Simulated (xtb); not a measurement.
Geometry relaxation of C₂H₇AlBF (part 1 of 4)

C₂H₇AlBF, computed with GFN2-xTB, ALPB solvent ch2cl2 (xtb 6.7.1 later snapshot).

The geometry: force field.

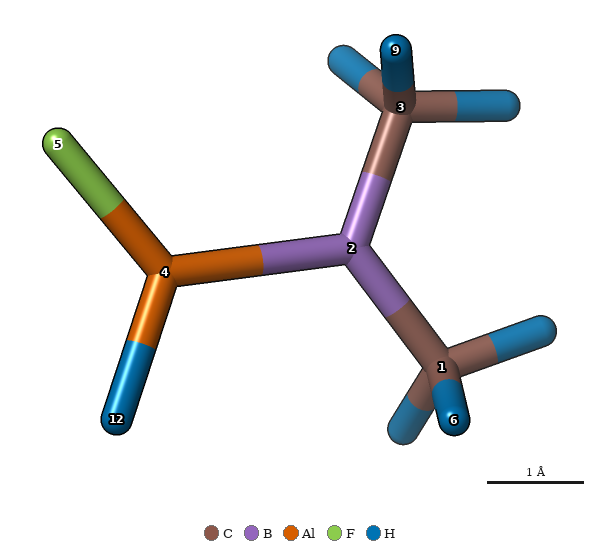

Figure 1. The starting structure (stick view, seen at a tilt; atoms are numbered from 1 in the order of the input). Sticks mark near contacts.

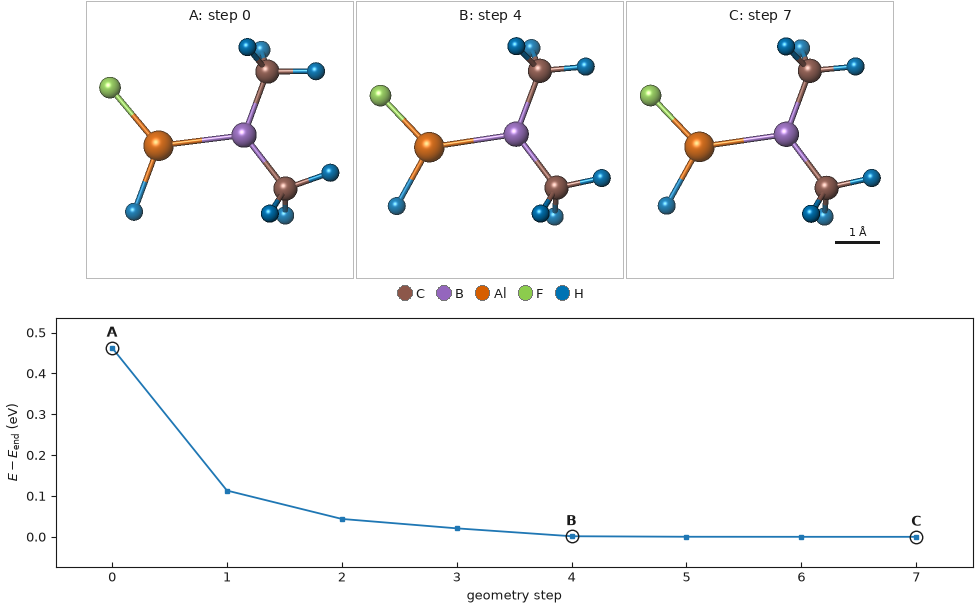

Figure 2. Frames of the relaxation (ball-and-stick view, seen at a tilt) above the curves, on which the letters mark them (steps are counted from 0).

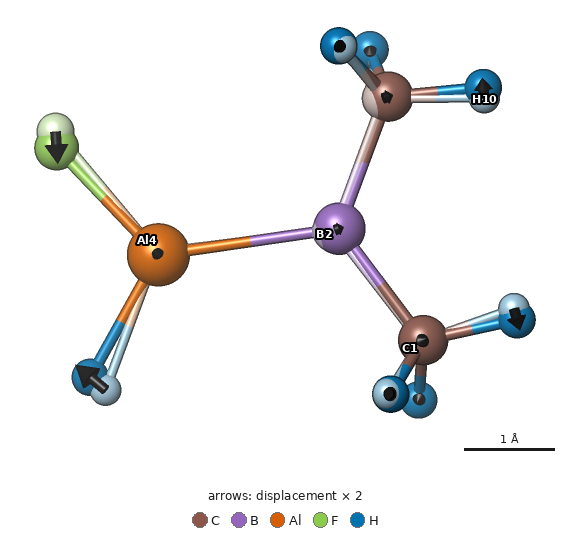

Figure 3. Start (faint) and end (solid) with the displacements as black arrows, magnified 2 times (ball-and-stick view, seen at a tilt). The two geometries are laid on each other by the best rigid fit. H12 moves most after the best rigid fit: 0.23 Å. Largest moves by element: H 0.23 Å, F 0.18 Å, C 0.06 Å, B 0.06 Å, Al 0.05 Å. Among the contacts that change: Al4–F5 1.774 → 1.667 Å, C1–H6 1.169 → 1.092 Å, Al4–H12 1.639 → 1.571 Å, C3–H10 1.145 → 1.089 Å. Among the angles that change: F5–Al4–H12 119.3° → 106.3°, B2–Al4–H12 117.1° → 127.5°, B2–C1–H8 109.0° → 115.5°. After 7 geometry steps the energy has fallen by 0.463 eV. (Atoms are counted from 1 in the order of the input.)

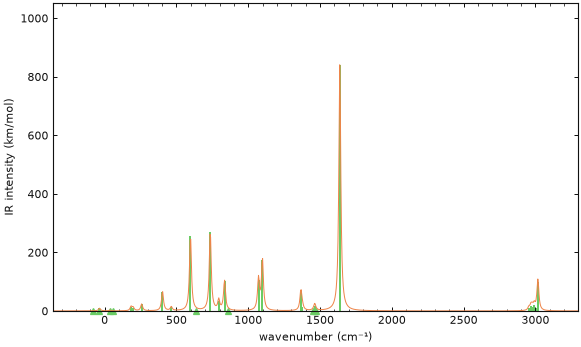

Figure 4. Harmonic infrared spectrum, unscaled: sticks (degenerate modes added up, dark ones marked on the axis) with a Lorentzian envelope of 16 cm⁻¹ full width, scaled to the tallest stick; imaginary modes are drawn at negative wavenumbers. 30 modes from 81i to 3017 cm⁻¹, 2 imaginary beyond 8i (81i, 36i cm⁻¹): not a minimum. The strongest line is at 1638 cm⁻¹ (841 km/mol).

These pictures come from the run below.

Input file (geom.xyz)
```
12

C     -0.800500    -0.260200     1.385900
B     -0.012800     0.011200     0.041900
C      1.089600     1.130900    -0.052500
Al    -0.321600    -1.150200    -1.618800
F      0.547500    -0.922000    -3.148200
H     -1.926100    -0.036100     1.162000
H     -0.672100    -1.253200     1.734000
H     -0.485500     0.506600     2.160400
H      0.872600     1.871200    -0.797300
H      1.209600     1.671800     0.949700
H      2.085500     0.651100    -0.251600
H     -1.509200    -2.276400    -1.531500
```

Launch command:
```bash
xtb geom.xyz -u 0 --gfn 2 --ohess --alpb ch2cl2 -P 1 | tee run.log
```

Output
```
* xtb version 6.7.1
   ID    Z sym.   atoms
    1    6 C      1, 3
    2    5 B      2
    3   13 Al     4
    4    9 F      5
    5    1 H      6-12

           -------------------------------------------------
          |                Calculation Setup                |
           -------------------------------------------------

          program call               : xtb geom.xyz -u 0 --gfn 2 --ohess --alpb ch2cl2 -P 1
          coordinate file            : geom.xyz
          omp threads                :                     1

           -------------------------------------------------
          |                 G F N 2 - x T B                 |
           -------------------------------------------------

      * Hamiltonian:
        H0-scaling (s, p, d)           1.850000    2.230000    2.230000
        zeta-weighting                 0.500000
      * Dispersion:
        s8                             2.700000
        a1                             0.520000
        a2                             5.000000
        s9                             5.000000
      * Repulsion:
        kExp                           1.500000    1.000000
        rExp                           1.000000
      * Coulomb:
        alpha                          2.000000
        third order                    shell-resolved
        anisotropic                    true
        a3                             3.000000
        a5                             4.000000
        cn-shift                       1.200000
        cn-exp                         4.000000
        max-rad                        5.000000

      * Solvation model:               ALPB
        Solvent                        ch2cl2
        Parameter file                 internal GFN2-xTB/ALPB
        Dielectric constant                8.9300E+00
        Reference state                gsolv [1 M gas/solution]
        Free energy shift                  4.1487E-03 Eh       2.6033E+00 kcal/mol
        Temperature                        2.9815E+02 K
        Density                            1.3300E+00 kg/L
        Solvent mass                       8.4930E+01 g/mol
        Interaction kernel             P16
        Born radius scaling (c1)           1.5691E+00
        Born radii integrator          GBOBC
        Born offset                        0.0000E+00 a0       0.0000E+00 AA
        H-bond correction              false
        Ion screening                  false
        Surface tension                    1.0000E-05 Eh       1.5569E+01 dyn/cm
        Grid points                               230 per atom

          ...................................................
          :                      SETUP                      :
          :.................................................:
          :  # basis functions                  33          :
          :  # atomic orbitals                  32          :
          :  # shells                           18          :
          :  # electrons                        28          :
          :  max. iterations                   250          :
          :  Hamiltonian                  GFN2-xTB          :
          :  restarted?                      false          :
          :  GBSA solvation                   true          :
          :  PC potential                    false          :
          :  electronic temp.          300.0000000     K    :
          :  accuracy                    1.0000000          :
          :  -> integral cutoff          0.2500000E+02      :
          :  -> integral neglect         0.1000000E-07      :
          :  -> SCF convergence          0.1000000E-05 Eh   :
          :  -> wf. convergence          0.1000000E-03 e    :
          :  Broyden damping             0.4000000          :
          :  net charge                          0          :
          :  unpaired electrons                  0          :
          ...................................................

 iter      E             dE          RMSdq      gap      omega  full diag
   1    -14.7653159 -0.147653E+02  0.112E+01    2.32       0.0  T
   2    -14.8408838 -0.755679E-01  0.105E+01    1.51       1.0  T
   3    -15.0349941 -0.194110E+00  0.606E+00    2.42       1.0  T
   4    -15.0056322  0.293619E-01  0.251E+00    2.03       1.0  T
   5    -15.0540827 -0.484505E-01  0.745E-01    2.41       1.0  T
   6    -15.0544376 -0.354876E-03  0.381E-01    2.40       1.0  T
   7    -15.0543911  0.464820E-04  0.118E-01    2.41       1.0  T
   8    -15.0544553 -0.642016E-04  0.579E-02    2.40       1.0  T
   9    -15.0544634 -0.809078E-05  0.243E-02    2.40       1.2  T
  10    -15.0544639 -0.563745E-06  0.102E-02    2.40       2.8  T
  11    -15.0544642 -0.247074E-06  0.279E-03    2.39      10.3  T
  12    -15.0544642 -0.209033E-07  0.926E-04    2.39      31.2  T
  13    -15.0544642 -0.449511E-08  0.247E-04    2.39     116.9  T

   *** convergence criteria satisfied after 13 iterations ***

         #    Occupation            Energy/Eh            Energy/eV
      -------------------------------------------------------------
         1        2.0000           -0.7916980             -21.5432
       ...           ...                  ...                  ...
         8        2.0000           -0.4770818             -12.9821
         9        2.0000           -0.4756391             -12.9428
        10        2.0000           -0.4631543             -12.6031
        11        2.0000           -0.4553898             -12.3918
        12        2.0000           -0.4385279             -11.9330
        13        2.0000           -0.4164884             -11.3332
        14        2.0000           -0.3615514              -9.8383 (HOMO)
        15                         -0.2735518              -7.4437 (LUMO)
        16                         -0.2142400              -5.8298
        17                         -0.1802388              -4.9045
        18                         -0.1327229              -3.6116
        19                         -0.1169472              -3.1823
       ...                                ...                  ...
        32                          0.9262596              25.2048
      -------------------------------------------------------------
                  HL-Gap            0.0879996 Eh            2.3946 eV
             Fermi-level           -0.3175516 Eh           -8.6410 eV

 SCC (total)                   0 d,  0 h,  0 min,  0.005 sec
 SCC setup                      ...        0 min,  0.000 sec (  3.793%)
 Dispersion                     ...        0 min,  0.000 sec (  0.742%)
 classical contributions        ...        0 min,  0.000 sec (  0.148%)
 integral evaluation            ...        0 min,  0.001 sec ( 12.450%)
 iterations                     ...        0 min,  0.003 sec ( 56.741%)
 molecular gradient             ...        0 min,  0.001 sec ( 24.861%)
 printout                       ...        0 min,  0.000 sec (  1.086%)

         :::::::::::::::::::::::::::::::::::::::::::::::::::::
         ::                     SUMMARY                     ::
         :::::::::::::::::::::::::::::::::::::::::::::::::::::
         :: total energy             -14.928633693385 Eh    ::
         :: w/o Gsasa/hb/shift       -14.921132717261 Eh    ::
         :: gradient norm              0.101412344534 Eh/a0 ::
         :: HOMO-LUMO gap              2.394591323471 eV    ::
         ::.................................................::
         :: SCC energy               -15.054451997907 Eh    ::
         :: -> isotropic ES            0.054273357852 Eh    ::
         :: -> anisotropic ES          0.006607886613 Eh    ::
         :: -> anisotropic XC          0.000274500405 Eh    ::
         :: -> dispersion             -0.005428270006 Eh    ::
         :: -> Gsolv                  -0.012091916783 Eh    ::
         ::    -> Gelec               -0.004590940659 Eh    ::
         ::    -> Gsasa               -0.011649673485 Eh    ::
         ::    -> Ghb                  0.000000000000 Eh    ::
         ::    -> Gshift               0.004148697361 Eh    ::
         :: repulsion energy           0.125818304522 Eh    ::
         :: add. restraining           0.000000000000 Eh    ::
         :: total charge               0.000000000000 e     ::
         :::::::::::::::::::::::::::::::::::::::::::::::::::::

      -----------------------------------------------------------
     |                   =====================                   |
     |                        A N C O P T                        |
     |                   =====================                   |
     |               Approximate Normal Coordinate               |
     |                Rational Function Optimizer                |
      -----------------------------------------------------------

          ...................................................
          :                      SETUP                      :
          :.................................................:
          :   optimization level            normal          :
          :   max. optcycles                   200          :
          :   ANC micro-cycles                  20          :
          :   degrees of freedom                30          :
          :.................................................:
          :   RF solver                   davidson          :
          :   write xtbopt.log                true          :
          :   linear?                        false          :
          :   energy convergence         0.5000000E-05 Eh   :
          :   grad. convergence          0.1000000E-02 Eh/α :
          :   maximum RF displ.          1.0000000          :
          :   Hlow (freq-cutoff)         0.1000000E-01      :
          :   Hmax (freq-cutoff)         5.0000000          :
          :   S6 in model hess.         20.0000000          :
          ...................................................

generating ANC from exact Hessian ...
Using Lindh-Hessian (1995)
 Shifting diagonal of input Hessian by    9.9200747961616150E-003
 Lowest  eigenvalues of input Hessian
    0.000000    0.000000    0.000000    0.000000    0.000000    0.000000
    0.010000    0.010774    0.012150    0.013094    0.013830    0.016514
    0.018178    0.019903    0.025424    0.043340    0.046748    0.058255
 Highest eigenvalues
    0.910240    0.929600    0.954000    1.013936    1.109189    1.156607

........................................................................
.............................. CYCLE    1 ..............................
........................................................................

 iter      E             dE          RMSdq      gap      omega  full diag
   1    -15.0544642 -0.150545E+02  0.213E-04    2.39       0.0  T
   2    -15.0544642 -0.181348E-10  0.138E-04    2.39     209.1  T
   3    -15.0544642 -0.751026E-10  0.859E-05    2.39     336.2  T
     SCC iter.                  ...        0 min,  0.001 sec
     gradient                   ...        0 min,  0.001 sec
 * total energy  :   -14.9286337 Eh     change       -0.5371348E-10 Eh
   gradient norm :     0.1014124 Eh/α   predicted     0.0000000E+00 (-100.00%)
   displ. norm   :     0.3563440 α      lambda       -0.1898494E-01
   maximum displ.:     0.1903763 α      in ANC's #8, #20, #9, ...

........................................................................
.............................. CYCLE    2 ..............................
........................................................................

 iter      E             dE          RMSdq      gap      omega  full diag
   1    -15.0800439 -0.150800E+02  0.137E+00    2.47       0.0  T
   2    -15.0805905 -0.546590E-03  0.117E+00    2.51       1.0  T
   3    -15.0805789  0.116380E-04  0.575E-01    2.47       1.0  T
   4    -15.0801621  0.416799E-03  0.405E-01    2.53       1.0  T
   5    -15.0808040 -0.641946E-03  0.443E-02    2.49       1.0  T
   6    -15.0808123 -0.832010E-05  0.217E-02    2.49       1.3  T
   7    -15.0808123  0.408862E-07  0.746E-03    2.49       3.9  T
   8    -15.0808125 -0.199684E-06  0.208E-03    2.49      13.9  T
   9    -15.0808125 -0.877959E-08  0.726E-04    2.49      39.7  T
  10    -15.0808125 -0.129109E-09  0.147E-04    2.49     196.9  T
     SCC iter.                  ...        0 min,  0.002 sec
     gradient                   ...        0 min,  0.001 sec
 * total energy  :   -14.9414774 Eh     change       -0.1284373E-01 Eh
   gradient norm :     0.0464490 Eh/α   predicted    -0.1069783E-01 ( -16.71%)
   displ. norm   :     0.3687678 α      lambda       -0.7499719E-02
   maximum displ.:     0.1813498 α      in ANC's #8, #9, #2, ...

........................................................................
.............................. CYCLE    3 ..............................
........................................................................
```

Cost: the xtb run behind this (12 atoms in its input) took 0.26 s of wall time on one thread of Arm Neoverse V2. The host was shared with other jobs.
